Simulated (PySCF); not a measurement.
# SmCl4−: ligand-field states

What do calculations give for the ligand-field states of SmCl4−?

Programs: PySCF 2.14.0, with routines of our own; each step states its level. All values are computed. Atoms count from 0.

## Step 1: The starting structure

5 atoms, charge -1, states of the metal's open shell are computed; geometry from: model geometry, bond lengths from ionic radii.

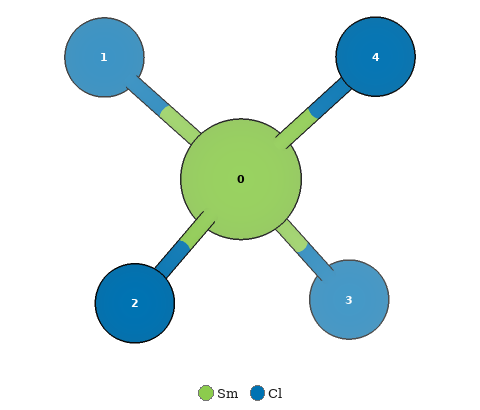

The starting geometry (samarium green, chlorine blue); sticks join atoms by distance alone.

## Step 2: Ligand-field states: state-averaged CASSCF

What the job is given:

```
{"job": {"kind": "lf", "basis": {"metal": "x2c-TZVPall", "ligand": "x2c-SVPall"}, "nevpt": false, "roots": {"6": 21, "4": 128, "2": 130}}, "charge": -1, "metal": "Sm", "open_shell": "f5"}
Sm     0.000000     0.000000     0.000000
Cl     1.471088     1.471088     1.471089
Cl    -1.471088    -1.471088     1.471089
Cl    -1.471088     1.471088    -1.471089
Cl     1.471088    -1.471088    -1.471089
```

Method: state-averaged CASSCF of the metal f shell, state-interaction spin-orbit coupling.

Started as:

```sh
> OMP_NUM_THREADS=1 python lf_run.py task.json out
```

The driver reads the jobs from task.json and runs them one after another.

Log:

```text
basis functions 176, electrons 131, active (5e, 7o)
stage 1: DIIS on the effective Fock matrix, level shift 0.30
cycle   1  E = -12260.3454353978  dE = -1.226e+04  max|g| = 2.811e+00
cycle   2  E = -12262.8959753264  dE = -2.551e+00  max|g| = 2.874e+00
cycle   3  E = -12263.2601042188  dE = -3.641e-01  max|g| = 2.727e+00
cycle   4  E = -12266.2919298701  dE = -3.032e+00  max|g| = 4.024e-01
cycle   5  E = -12266.4884290700  dE = -1.965e-01  max|g| = 1.231e-01
cycle   6  E = -12265.4856941736  dE =  1.003e+00  max|g| = 1.444e+00
cycle   7  E = -12261.5514659796  dE =  3.934e+00  max|g| = 3.495e+00
cycle   8  E = -12255.2804744946  dE =  6.271e+00  max|g| = 5.110e+00
cycle   9  E = -12249.0042459848  dE =  6.276e+00  max|g| = 5.939e+00
cycle  10  E = -12243.3271683726  dE =  5.677e+00  max|g| = 5.936e+00
cycle  11  E = -12239.8718708535  dE =  3.455e+00  max|g| = 5.433e+00
cycle  12  E = -12235.8885145534  dE =  3.983e+00  max|g| = 5.803e+00
cycle  13  E = -12234.1983278264  dE =  1.690e+00  max|g| = 6.075e+00
cycle  14  E = -12234.4267158767  dE = -2.284e-01  max|g| = 6.038e+00
cycle  15  E = -12238.3231347084  dE = -3.896e+00  max|g| = 6.084e+00
stage 2: quasi-Newton rotations from the point of smallest gradient
cycle  17  E = -12266.5392325544  dE = -5.080e-02  max|g| = 1.214e-01
cycle  18  E = -12266.5475869037  dE = -8.354e-03  max|g| = 4.223e-02
cycle  19  E = -12266.5482711440  dE = -6.842e-04  max|g| = 3.484e-03
cycle  20  E = -12266.5483332735  dE = -6.213e-05  max|g| = 1.599e-03
cycle  21  E = -12266.5483421345  dE = -8.861e-06  max|g| = 4.788e-04
cycle  22  E = -12266.5483425902  dE = -4.557e-07  max|g| = 6.990e-05
cycle  23  E = -12266.5483426119  dE = -2.170e-08  max|g| = 1.828e-05
cycle  24  E = -12266.5483426136  dE = -1.686e-09  max|g| = 6.512e-06
converged average energy = -12266.5483426136

 mult deg   label        CASSCF/cm-1   NEVPT2/cm-1
   6   3   6T1                 0.0
   6   3   6T2                70.6
   6   2   6E                202.9
   6   3   6T2               203.0
   6   3   6T1              6642.8
   6   3   6T2              6651.9
   6   1   6A1              6711.4
   4   1   4A1             21765.0
   4   3   4T1             21776.6
   4   2   4E              21781.6
   4   3   4T1             21899.0
   4   3   4T2             21919.5
   4   1   4A2             21943.9
   4   3   4T2             22079.6
   4   3   4T2             22117.2
   4   3   4T1             22136.4
   4   1   4A1             22143.8
   4   3   4T1             22150.4
   4   2   4E              22160.2
   4   3   4T2             22174.4
   4   1   4A2             22291.8
   4   3   4T2             22302.6
   4   3   4T1             22313.1
   4   1   4A1             22322.1
   4   2   4E              23080.0
   4   3   4T1             23091.6
   4   3   4T2             23113.2
   4   1   4A2             23144.1
   4   3   4T1             26028.8
   4   2   4E              26047.8
   4   3   4T2             26049.0
   4   3   4T2             26083.0
   4   3   4T1             26094.4
   4   1   4A1             26105.7
   4   3   4T1             27310.7
   4   2   4E              27311.2
   4   3   4T2             27313.8
   4   3   4T1             27340.8
   4   2   4E              27346.2
   4   3   4T2             27350.1
   4   1   4A2             27354.8
   4   2   4E              28951.4
   4   3   4T1             29025.1
   4   3   4T2             30300.9
   4   2   4E              30304.8
   4   3   4T2             30330.1
   4   3   4T1             30369.6
   6   3   6T2             30637.8
   2   1   2A2             32681.6
   2   3   2T2             32694.1
   2   2   2E              32704.4
   2   3   2T1             32720.6
   2   3   2T2             32830.3
   2   2   2E              32840.8
   2   3   2T1             32844.8
   4   3   4T2             33094.6
   4   2   4E              33268.5
   4   3   4T1             33272.4
   4   3   4T2             33356.2
   4   1   4A2             33417.4

spin-orbit levels / cm-1
      0.00  x4  6T2 0.35 6T1 0.33 6T2 0.17
     50.09  x2  6T2 0.37 6E 0.24 6T1 0.22
   1030.00  x2  6T1 0.40 6T2 0.23 6T2 0.21
   1035.98  x2  6T1 0.52 6T2 0.21 6E 0.13
   1089.91  x4  6T2 0.36 6T2 0.32 6E 0.22
   2275.24  x2  6T1 0.48 6T2 0.24 6T2 0.14
   2276.43  x4  6T1 0.36 6T2 0.25 6T2 0.22
   2327.64  x4  6T2 0.35 6T2 0.32 6E 0.23
   3646.20  x4  6T1 0.49 6T2 0.29 6T2 0.15
   3678.05  x2  6T2 0.40 6T1 0.36 6E 0.16
   3681.11  x4  6T2 0.45 6E 0.37 6T1 0.12
   3709.36  x2  6T2 0.53 6T2 0.34 6T1 0.06
   5120.43  x4  6T1 0.46 6T2 0.23 6T2 0.16
   5128.04  x2  6T2 0.48 6T1 0.25 6E 0.14
   5165.78  x2  6T2 0.54 6T2 0.37 6E 0.06
   5171.83  x4  6T2 0.48 6T1 0.22 6T2 0.17
   5179.69  x2  6E 0.57 6T1 0.28 6T2 0.11
   6616.13  x4  6T1 0.54 6T2 0.40
   6633.46  x2  6T2 0.62 6T1 0.32
   6730.04  x4  6T2 0.35 6E 0.33 6T1 0.18
```

It took 33 s on 1 thread of Arm Neoverse V2, shared host; peak memory 0.54 GiB.

In short:

```tsv
quantity	value
spin-orbit constant ζ	1206 cm⁻¹
```

Powder susceptibility:

```tsv
T (K)	χT (cm³ K/mol)	μ(eff)
2	0.052	0.65
5	0.057	0.67
10	0.065	0.72
20	0.079	0.80
30	0.092	0.86
50	0.114	0.95
75	0.136	1.04
100	0.156	1.12
150	0.194	1.25
200	0.231	1.36
250	0.271	1.47
300	0.313	1.58
```

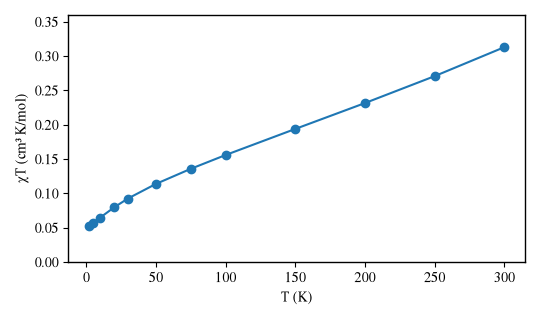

χT against temperature.

## Step 3: Ligand-field states: state-averaged CASSCF (soc bare)

What the job is given:

```
{"job": {"kind": "lf", "basis": {"metal": "x2c-TZVPall", "ligand": "x2c-SVPall"}, "nevpt": false, "roots": {"6": 21, "4": 128, "2": 130}, "soc": "bare"}, "charge": -1, "metal": "Sm", "open_shell": "f5"}
Sm     0.000000     0.000000     0.000000
Cl     1.471088     1.471088     1.471089
Cl    -1.471088    -1.471088     1.471089
Cl    -1.471088     1.471088    -1.471089
Cl     1.471088    -1.471088    -1.471089
```

Method: state-averaged CASSCF of the metal f shell, state-interaction spin-orbit coupling.

Log:

```text
basis functions 176, electrons 131, active (5e, 7o)
stage 1: DIIS on the effective Fock matrix, level shift 0.30
cycle   1  E = -12260.3454353978  dE = -1.226e+04  max|g| = 2.811e+00
cycle   2  E = -12262.8959753264  dE = -2.551e+00  max|g| = 2.874e+00
cycle   3  E = -12263.2601042188  dE = -3.641e-01  max|g| = 2.727e+00
cycle   4  E = -12266.2919298701  dE = -3.032e+00  max|g| = 4.024e-01
cycle   5  E = -12266.4884290700  dE = -1.965e-01  max|g| = 1.231e-01
cycle   6  E = -12265.4856941736  dE =  1.003e+00  max|g| = 1.444e+00
cycle   7  E = -12261.5514659796  dE =  3.934e+00  max|g| = 3.495e+00
cycle   8  E = -12255.2804744946  dE =  6.271e+00  max|g| = 5.110e+00
cycle   9  E = -12249.0042459848  dE =  6.276e+00  max|g| = 5.939e+00
cycle  10  E = -12243.3271683726  dE =  5.677e+00  max|g| = 5.936e+00
cycle  11  E = -12239.8718708535  dE =  3.455e+00  max|g| = 5.433e+00
cycle  12  E = -12235.8885145534  dE =  3.983e+00  max|g| = 5.803e+00
cycle  13  E = -12234.1983278264  dE =  1.690e+00  max|g| = 6.075e+00
cycle  14  E = -12234.4267158767  dE = -2.284e-01  max|g| = 6.038e+00
cycle  15  E = -12238.3231347084  dE = -3.896e+00  max|g| = 6.084e+00
stage 2: quasi-Newton rotations from the point of smallest gradient
cycle  17  E = -12266.5392325544  dE = -5.080e-02  max|g| = 1.214e-01
cycle  18  E = -12266.5475869037  dE = -8.354e-03  max|g| = 4.223e-02
cycle  19  E = -12266.5482711440  dE = -6.842e-04  max|g| = 3.484e-03
cycle  20  E = -12266.5483332735  dE = -6.213e-05  max|g| = 1.599e-03
cycle  21  E = -12266.5483421345  dE = -8.861e-06  max|g| = 4.788e-04
cycle  22  E = -12266.5483425902  dE = -4.557e-07  max|g| = 6.990e-05
cycle  23  E = -12266.5483426119  dE = -2.170e-08  max|g| = 1.828e-05
cycle  24  E = -12266.5483426136  dE = -1.686e-09  max|g| = 6.512e-06
converged average energy = -12266.5483426136

 mult deg   label        CASSCF/cm-1   NEVPT2/cm-1
   6   3   6T1                 0.0
   6   3   6T2                70.6
   6   2   6E                202.9
   6   3   6T2               203.0
   6   3   6T1              6642.8
   6   3   6T2              6651.9
   6   1   6A1              6711.4
   4   1   4A1             21765.0
   4   3   4T1             21776.6
   4   2   4E              21781.6
   4   3   4T1             21899.0
   4   3   4T2             21919.5
   4   1   4A2             21943.9
   4   3   4T2             22079.6
   4   3   4T2             22117.2
   4   3   4T1             22136.4
   4   1   4A1             22143.8
   4   3   4T1             22150.4
   4   2   4E              22160.2
   4   3   4T2             22174.4
   4   1   4A2             22291.8
   4   3   4T2             22302.6
   4   3   4T1             22313.1
   4   1   4A1             22322.1
   4   2   4E              23080.0
   4   3   4T1             23091.6
   4   3   4T2             23113.2
   4   1   4A2             23144.1
   4   3   4T1             26028.8
   4   2   4E              26047.8
   4   3   4T2             26049.0
   4   3   4T2             26083.0
   4   3   4T1             26094.4
   4   1   4A1             26105.7
   4   3   4T1             27310.7
   4   2   4E              27311.2
   4   3   4T2             27313.8
   4   3   4T1             27340.8
   4   2   4E              27346.2
   4   3   4T2             27350.1
   4   1   4A2             27354.8
   4   2   4E              28951.4
   4   3   4T1             29025.1
   4   3   4T2             30300.9
   4   2   4E              30304.8
   4   3   4T2             30330.1
   4   3   4T1             30369.6
   6   3   6T2             30637.8
   2   1   2A2             32681.6
   2   3   2T2             32694.1
   2   2   2E              32704.4
   2   3   2T1             32720.6
   2   3   2T2             32830.3
   2   2   2E              32840.8
   2   3   2T1             32844.8
   4   3   4T2             33094.6
   4   2   4E              33268.5
   4   3   4T1             33272.4
   4   3   4T2             33356.2
   4   1   4A2             33417.4

spin-orbit levels / cm-1
      0.00  x4  6T2 0.31 6T1 0.29 6T2 0.16
     35.24  x2  6T2 0.36 6E 0.23 6T1 0.18
   2621.35  x2  6T1 0.40 6T2 0.23 6T2 0.17
   2648.01  x2  6T1 0.47 6T2 0.21 6E 0.13
   2692.54  x4  6T2 0.33 6T2 0.31 6E 0.21
   5475.99  x4  6T1 0.35 6T2 0.26 6T2 0.20
   5489.16  x2  6T1 0.46 6T2 0.24 6T2 0.13
   5533.10  x4  6T2 0.33 6T2 0.32 6E 0.23
   8282.11  x4  6T1 0.46 6T2 0.28 6T2 0.16
   8305.55  x2  6T2 0.36 6T1 0.35 6E 0.16
   8312.97  x4  6T2 0.43 6E 0.36 6T1 0.12
   8341.64  x2  6T2 0.53 6T2 0.31 6T1 0.06
   9886.58  x2  6T2 0.40 6T1 0.39 6A1 0.13
  10002.64  x4  6T2 0.38 6T1 0.36 6A1 0.11
  10658.47  x2  6T2 0.50 6T1 0.27 4T2 0.07
  10660.44  x4  6T1 0.35 6T2 0.23 6A1 0.16
  10977.92  x2  6T2 0.42 6T1 0.24 6T2 0.14
  10985.90  x4  6T1 0.40 6T2 0.19 6T2 0.15
  11010.76  x2  6T2 0.52 6T2 0.30 6E 0.08
  11017.44  x4  6T2 0.44 6T1 0.21 6T2 0.17
```

It took 25 s on 1 thread of Arm Neoverse V2, shared host; peak memory 0.55 GiB.

Key values:

```tsv
quantity	value
spin-orbit constant ζ	2445 cm⁻¹
```

Powder susceptibility:

```tsv
T (K)	χT (cm³ K/mol)	μ(eff)
2	0.069	0.74
20	0.098	0.88
100	0.134	1.04
300	0.189	1.23
```

## Step 4: Ligand-field states: state-averaged CASSCF (aux autoaux)

What the job is given:

```
{"job": {"kind": "lf", "basis": {"metal": "x2c-TZVPall", "ligand": "x2c-SVPall"}, "nevpt": false, "roots": {"6": 21, "4": 128, "2": 130}, "aux": "autoaux"}, "charge": -1, "metal": "Sm", "open_shell": "f5"}
Sm     0.000000     0.000000     0.000000
Cl     1.471088     1.471088     1.471089
Cl    -1.471088    -1.471088     1.471089
Cl    -1.471088     1.471088    -1.471089
Cl     1.471088    -1.471088    -1.471089
```

Level: state-averaged CASSCF of the metal f shell, state-interaction spin-orbit coupling.

Log:

```text
basis functions 176, electrons 131, active (5e, 7o)
stage 1: DIIS on the effective Fock matrix, level shift 0.30
cycle   1  E = -12260.3464609725  dE = -1.226e+04  max|g| = 2.810e+00
cycle   2  E = -12262.8987775809  dE = -2.552e+00  max|g| = 2.874e+00
cycle   3  E = -12263.2652313302  dE = -3.665e-01  max|g| = 2.725e+00
cycle   4  E = -12266.2925306336  dE = -3.027e+00  max|g| = 4.013e-01
cycle   5  E = -12266.4879528201  dE = -1.954e-01  max|g| = 1.246e-01
cycle   6  E = -12265.4910662972  dE =  9.969e-01  max|g| = 1.440e+00
cycle   7  E = -12261.5974950880  dE =  3.894e+00  max|g| = 3.479e+00
cycle   8  E = -12255.3850767837  dE =  6.212e+00  max|g| = 5.088e+00
cycle   9  E = -12249.1371254130  dE =  6.248e+00  max|g| = 5.928e+00
cycle  10  E = -12243.4642880654  dE =  5.673e+00  max|g| = 5.942e+00
cycle  11  E = -12240.0316865069  dE =  3.433e+00  max|g| = 5.463e+00
cycle  12  E = -12235.8933102977  dE =  4.138e+00  max|g| = 5.798e+00
cycle  13  E = -12234.1744357878  dE =  1.719e+00  max|g| = 6.077e+00
cycle  14  E = -12234.4094437566  dE = -2.350e-01  max|g| = 6.041e+00
cycle  15  E = -12238.3142738259  dE = -3.905e+00  max|g| = 6.021e+00
stage 2: quasi-Newton rotations from the point of smallest gradient
cycle  17  E = -12266.5393533093  dE = -5.140e-02  max|g| = 1.201e-01
cycle  18  E = -12266.5475730374  dE = -8.220e-03  max|g| = 4.264e-02
cycle  19  E = -12266.5482734074  dE = -7.004e-04  max|g| = 3.433e-03
cycle  20  E = -12266.5483356534  dE = -6.225e-05  max|g| = 1.609e-03
cycle  21  E = -12266.5483446020  dE = -8.949e-06  max|g| = 4.870e-04
cycle  22  E = -12266.5483450554  dE = -4.534e-07  max|g| = 6.570e-05
cycle  23  E = -12266.5483450769  dE = -2.150e-08  max|g| = 1.835e-05
cycle  24  E = -12266.5483450786  dE = -1.695e-09  max|g| = 6.545e-06
converged average energy = -12266.5483450786

 mult deg   label        CASSCF/cm-1   NEVPT2/cm-1
   6   3   6T1                 0.0
   6   3   6T2                70.6
   6   2   6E                202.9
   6   3   6T2               203.1
   6   3   6T1              6642.8
   6   3   6T2              6651.9
   6   1   6A1              6711.5
   4   1   4A1             21765.1
   4   3   4T1             21776.7
   4   2   4E              21781.7
   4   3   4T1             21899.1
   4   3   4T2             21919.7
   4   1   4A2             21944.1
   4   3   4T2             22079.7
   4   3   4T2             22117.3
   4   3   4T1             22136.6
   4   1   4A1             22143.9
   4   3   4T1             22150.5
   4   2   4E              22160.4
   4   3   4T2             22174.5
   4   1   4A2             22292.0
   4   3   4T2             22302.7
   4   3   4T1             22313.2
   4   1   4A1             22322.2
   4   2   4E              23080.1
   4   3   4T1             23091.7
   4   3   4T2             23113.4
   4   1   4A2             23144.3
   4   3   4T1             26029.0
   4   2   4E              26047.9
   4   3   4T2             26049.1
   4   3   4T2             26083.1
   4   3   4T1             26094.5
   4   1   4A1             26105.9
   4   3   4T1             27310.8
   4   2   4E              27311.3
   4   3   4T2             27314.0
   4   3   4T1             27341.0
   4   2   4E              27346.4
   4   3   4T2             27350.3
   4   1   4A2             27355.0
   4   2   4E              28951.5
   4   3   4T1             29025.2
   4   3   4T2             30301.1
   4   2   4E              30305.0
   4   3   4T2             30330.2
   4   3   4T1             30369.8
   6   3   6T2             30638.0
   2   1   2A2             32681.8
   2   3   2T2             32694.3
   2   2   2E              32704.6
   2   3   2T1             32720.8
   2   3   2T2             32830.5
   2   2   2E              32840.9
   2   3   2T1             32845.0
   4   3   4T2             33094.8
   4   2   4E              33268.7
   4   3   4T1             33272.5
   4   3   4T2             33356.4
   4   1   4A2             33417.5

spin-orbit levels / cm-1
      0.00  x4  6T2 0.35 6T1 0.33 6T2 0.17
     50.11  x2  6T2 0.37 6E 0.24 6T1 0.22
   1030.01  x2  6T1 0.40 6T2 0.23 6T2 0.21
   1035.99  x2  6T1 0.52 6T2 0.21 6E 0.13
   1089.91  x4  6T2 0.36 6T2 0.32 6E 0.22
   2275.25  x2  6T1 0.48 6T2 0.24 6T2 0.14
   2276.44  x4  6T1 0.36 6T2 0.25 6T2 0.22
   2327.65  x4  6T2 0.35 6T2 0.32 6E 0.23
   3646.22  x4  6T1 0.49 6T2 0.29 6T2 0.15
   3678.07  x2  6T2 0.40 6T1 0.36 6E 0.16
   3681.12  x4  6T2 0.45 6E 0.37 6T1 0.12
   3709.37  x2  6T2 0.53 6T2 0.34 6T1 0.06
   5120.45  x4  6T1 0.46 6T2 0.23 6T2 0.16
   5128.06  x2  6T2 0.48 6T1 0.25 6E 0.14
   5165.80  x2  6T2 0.54 6T2 0.37 6E 0.06
   5171.85  x4  6T2 0.48 6T1 0.22 6T2 0.17
   5179.72  x2  6E 0.57 6T1 0.28 6T2 0.11
   6616.14  x4  6T1 0.54 6T2 0.40
   6633.47  x2  6T2 0.62 6T1 0.32
   6730.07  x4  6T2 0.35 6E 0.33 6T1 0.18
```

It took 32 s on 1 thread of Arm Neoverse V2, shared host; peak memory 0.55 GiB.

From this job:

```tsv
quantity	value
spin-orbit constant ζ	1206 cm⁻¹
```

Powder susceptibility:

```tsv
T (K)	χT (cm³ K/mol)	μ(eff)
2	0.052	0.65
20	0.079	0.80
100	0.156	1.12
300	0.313	1.58
```

## Step 5: The runs side by side

From the CASSCF states (cm⁻¹; the spread is that of the fitted one-electron ligand-field levels):

```tsv
step	setting	ground state	next state	orbital spread	ζ	μ(eff), 300 K
2	as given	6T1	6T2 at 71	330	1206	1.58
3	soc bare	6T1	6T2 at 71	330	2445	1.23
4	aux autoaux	6T1	6T2 at 71	330	1206	1.58
```

## Step 6: Outcome

| quantity | value |
| --- | --- |
| spin-orbit constant ζ (step 2, state-averaged CASSCF) | 1206 cm⁻¹ |
| ground multiplicity, μ(eff) at 300 K (step 2, 4 donors at 2.55 Å) | 6, 1.58 μB |
| ground multiplicity, μ(eff) at 300 K (step 3, 4 donors at 2.55 Å) | 6, 1.23 μB |
| ground multiplicity, μ(eff) at 300 K (step 4, 4 donors at 2.55 Å) | 6, 1.58 μB |

What this shows: In step 2, χT goes from 0.05 at 2 K to 0.31 cm³ K/mol at 300 K, as higher levels fill or mix in. The bare spin-orbit operator lacks the screening by other electrons, so its ζ comes out too large.
